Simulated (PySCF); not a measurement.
C4H2O3, SMILES `O=C1C=CC(=O)O1`.

Computed with PySCF, CAM-B3LYP/6-311G**, geometry: GFN2-xTB. No frequency check shows the geometry to be a minimum. Without diffuse functions Rydberg states are missing, so the states' numbers hold for this basis only.

Cartesian coordinates (Å):

```
O1       2.2291    0.6016    0.0000
C2       1.1237    0.1642    0.0000
C3       0.6646   -1.2550    0.0000
C4      -0.6646   -1.2550    0.0000
C5      -1.1237    0.1642    0.0000
O6      -2.2291    0.6016    0.0000
O7      -0.0000    0.9516    0.0000
H8       1.3575   -2.0745    0.0000
H9      -1.3575   -2.0745    0.0000
```

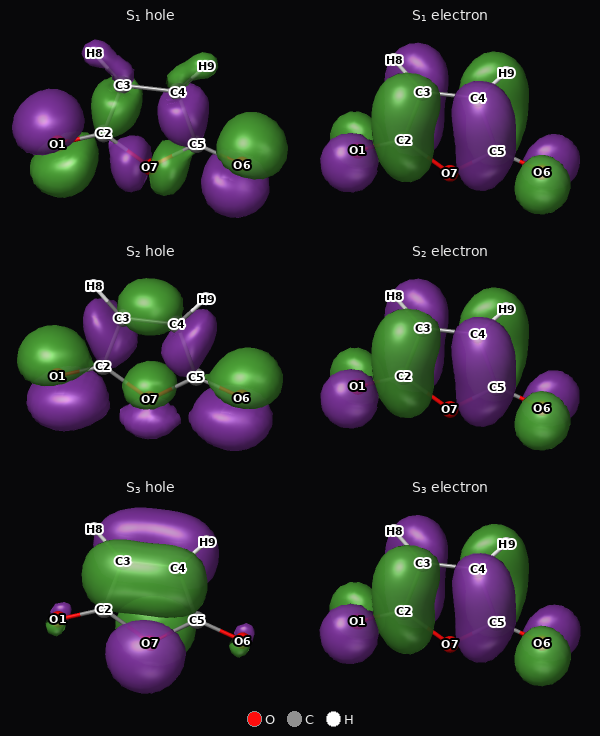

Leading natural transition orbitals (TDA singlet states).

**Describe these excited states.**

By state:
- S₁: 4.12 eV (301 nm), f = 0.000 (very weak), n → π*; the leading pair carries 97 %; hole on O1 and O6 (34 % each), O7 (9 %) and C2 and C5 (6 % each), electron on C3 and C4 (16 % each), C2 and C5 (15 % each) and O1 and O6 (15 % each); their centroids lie 0.6 Å apart.
- S₂: 4.80 eV (258 nm), f = 0.000 (dark), n → π*; the leading pair carries 94 %; hole on O1 and O6 (31 % each), O7 (10 %) and C3 and C4 (7 % each), electron on C3 and C4 (16 % each), C2 and C5 (16 % each) and O1 and O6 (15 % each); their centroids lie 0.6 Å apart.
- S₃: 5.96 eV (208 nm), f = 0.020; the leading pair carries 98 %; hole on O7 (38 %) and C3 and C4 (23 % each), electron on C2, C3, C4 and C5 (16 % each) and O1 and O6 (15 % each); their centroids lie 0.0 Å apart.

The PySCF run took 78 s on 1 thread of AMD EPYC 9R45 96-Core Processor (Zen 5), on a shared host, peak memory 0.72 GiB.
